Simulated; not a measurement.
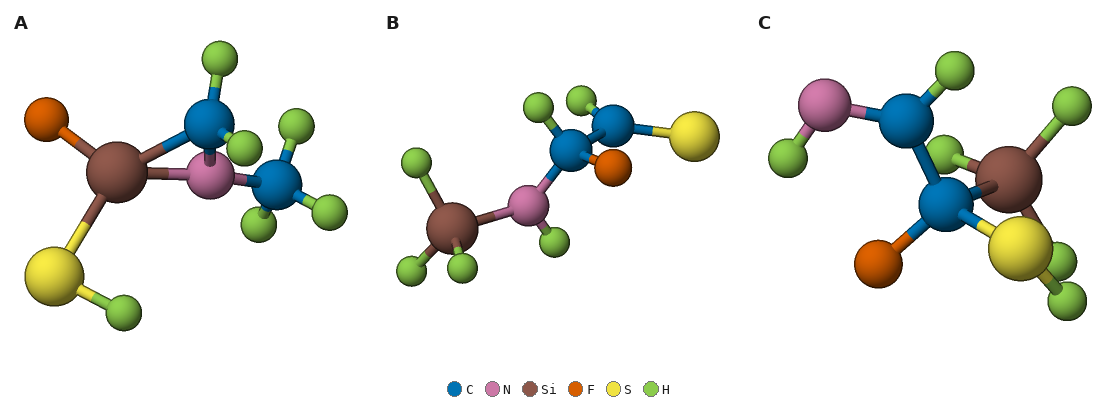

```sh
dft run in.yaml --threads 2 --pin off --events-out ev --progress --plain --max-ram 22528MiB --backend cuda --devices 0, --max-vram 18GiB
```

```yaml
crystal:
  periodic: [false, false, false]
  atoms:
    - {symbol: C, position_ang: [-0.441118, -1.572014, 0.655014]}
    - {symbol: N, position_ang: [-0.163264, -0.312480, 0.049921]}
    - {symbol: C, position_ang: [0.975590, 0.004170, -0.873390]}
    - {symbol: Si, position_ang: [-0.359461, 1.204077, -0.557643]}
    - {symbol: F, position_ang: [-1.440135, 1.541233, -1.675391]}
    - {symbol: S, position_ang: [-0.366091, 2.939580, 0.638067]}
    - {symbol: H, position_ang: [-0.596314, -2.357937, -0.095164]}
    - {symbol: H, position_ang: [-1.347001, -1.497854, 1.259809]}
    - {symbol: H, position_ang: [0.379555, -1.888764, 1.309943]}
    - {symbol: H, position_ang: [1.959949, 0.060372, -0.402245]}
    - {symbol: H, position_ang: [0.996789, -0.569886, -1.804554]}
    - {symbol: H, position_ang: [0.478601, 2.394404, 1.529735]}
basis:
  gaussian: {orbitals: "def2-QZVPP.json"}
correlation: {method: mp2}
```

Which panel shows the molecule in this file?

Answer. A. The file holds C2H6FNSSi, `CN1C[Si@]1(F)S`.

Cost: 3 timed runs behind this (inputs of 12 atoms) needed 4.6 to 56 s of wall time each, on one NVIDIA H100 GPU, with 2 threads of AMD EPYC 7R13. Of these: MP2/def2-QZVPP single point, 4.6 s. The hosts and some GPUs were shared with other jobs. The program was a development build.
